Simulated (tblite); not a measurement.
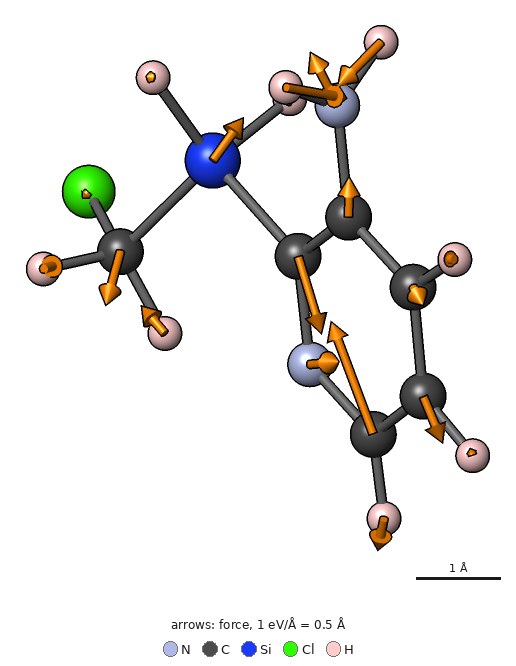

Starting geometry of C₆H₉ClN₂Si with the computed forces as orange arrows. The picture is a ball-and-stick view, seen from a free direction.

The calculation used GFN2-xTB geometry optimisation, gas phase in tblite 0.8.0. 

What follows when this structure is relaxed?

It isn't relaxed: the largest force vector, on a C atom, is 2.92 eV/Å. The final displacements have little in common with the starting forces (cosine between the two patterns 0.29). The energy falls by 93.1 kJ/mol in 152 geometry steps. An H atom moves most after the best rigid fit: 1.49 Å. By element the largest moves are H 1.49 Å, Cl 0.51 Å, C 0.34 Å, N 0.29 Å, Si 0.12 Å. Among the contacts that change: H–N 1.060 → 1.007 Å, C–N 1.360 → 1.318 Å, C–N 1.406 → 1.371 Å, H–N 1.040 → 1.005 Å. Bond angles that change, for instance: Si–C–H 106.2° → 112.6°, Cl–C–H 112.3° → 106.8°, N–C–H 121.2° → 115.8°. Among other motions, torsion angles change about C–Si by about 30°, C–Si by about 25°. Cost: 2.7 s on 1 thread of Arm Neoverse N1 (shared host).
